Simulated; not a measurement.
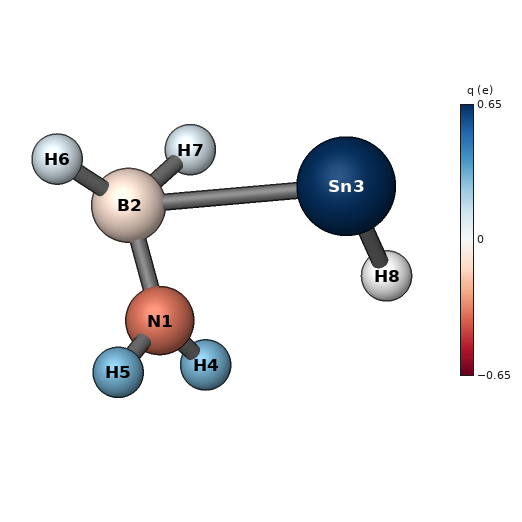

Atoms are coloured by their Mulliken charges. Charge +1, singlet. The computed structure is the end point of a PBE0-D4/def2-TZVP optimisation. No frequency run is at hand to confirm it as a minimum. Method: RKS PBE0-D4/def2-TZVP, core potentials on Sn.

Give the Mulliken charges atom by atom.

```json
{"atom": "N1", "value (e)": "−0.35"}
{"atom": "B2", "value (e)": "−0.10"}
{"atom": "Sn3", "value (e)": "0.65"}
{"atom": "H4", "value (e)": "0.30"}
{"atom": "H5", "value (e)": "0.31"}
{"atom": "H6", "value (e)": "0.10"}
{"atom": "H7", "value (e)": "0.09"}
{"atom": "H8", "value (e)": "0.00"}
```

Mulliken values depend strongly on the basis set and can even reverse the polarity of a bond.

The PBE0-D4/def2-TZVP run behind this (8 atoms in its input) took 28 s of wall time on 2 threads of Arm Neoverse V2. The host was shared, so the time is rough. The program was a development build.
